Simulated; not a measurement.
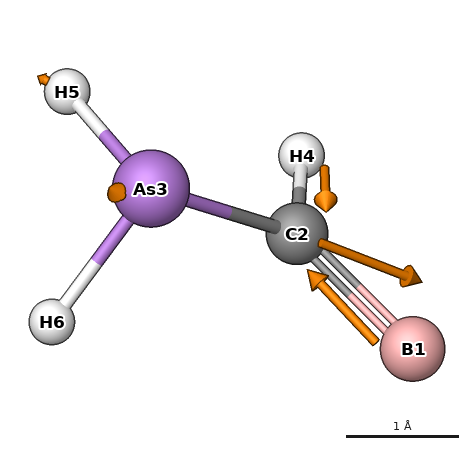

Arrows show the forces on the atoms, 0.3 Å of arrow for 1 eV/Å; forces under a tenth of the largest aren't drawn. State: neutral, doublet. Level of theory: r2SCAN-D4/def2-TZVPP.

Q: On which atom is the force largest, and how large is it?

A: On C2: 3.75 eV/Å.

Q: Which bond do the forces act along most?

A: B1–C2, now 1.466 Å: the forces pull its atoms together, so a first step downhill shortens it.

List the force components in the frame of the picture (x right, y up, z towards the viewer), in eV/Å.

| atom | Fx | Fy | Fz |
| --- | --- | --- | --- |
| B1 | −2.08 | 2.21 | −0.45 |
| C2 | 3.07 | −1.19 | −1.81 |
| As3 | −0.40 | 0.26 | 0.69 |
| H4 | 0.05 | −1.33 | 1.57 |
| H5 | −0.35 | 0.18 | −0.01 |
| H6 | −0.30 | −0.14 | 0.00 |

Run time: the r2SCAN-D4/def2-TZVPP run behind this (6 atoms in its input) needed 6 s on 4 threads (processor not recorded). The program was a development build.
